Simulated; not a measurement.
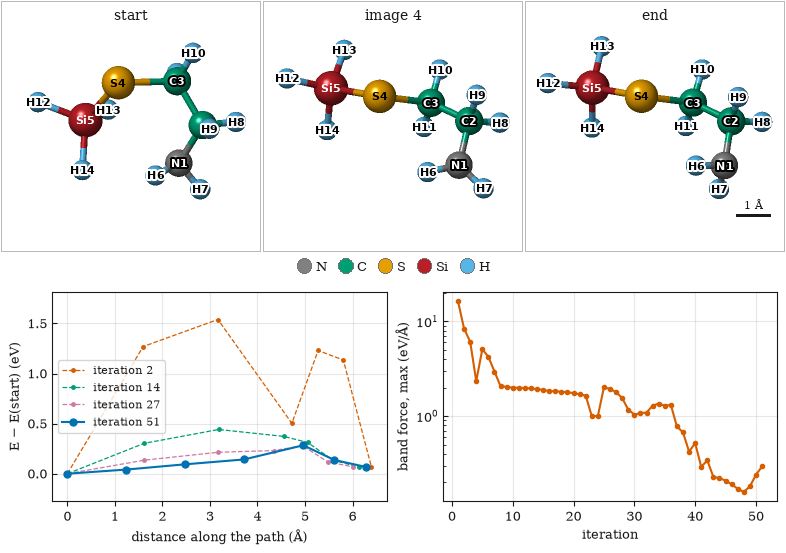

A search for the minimum-energy path of C2H9NSSi by the nudged elastic band. Images are numbered from 0 (start) to 6 (end). The plot follows the band through its iterations. The picture is a ball-and-stick view, seen at a tilt.

Computed with an electronic-structure code, RKS PBE0-D4/def2-SVP. Run with 5 movable images; climbing image from the first iteration; force threshold 0.05 eV/Å; iteration limit 51; optimiser FIRE; starting path through a guess of the saddle point.

**Did the band converge, and can the barrier be trusted?**

The result isn't final. The band hadn't converged when the run stopped after 51 iterations. The largest component of the band force went from 16 to 0.29 eV/Å. The barrier read from it is provisional: over the last two iterations the highest image moved from 0.298 eV to 0.284 eV. The largest force component is 0.19 eV/Å at the start and 0.00 eV/Å at the end; unless such forces sit on atoms held in place, that end is no minimum, and the barrier measured from it can be far off. The first iteration put the highest image at 3.067 eV. Forward barrier 0.284 eV, backward barrier 0.217 eV, with image 4 at the top; the reaction energy is +0.067 eV.

Run time: the PBE0-D4/def2-SVP path search behind this (14 atoms in its input) lasted 18 min of wall time on 2 threads of Intel Xeon Platinum 8488C (Sapphire Rapids), with a peak memory of 0.33 GiB. The host was shared, so the time is rough. The program was a development build.
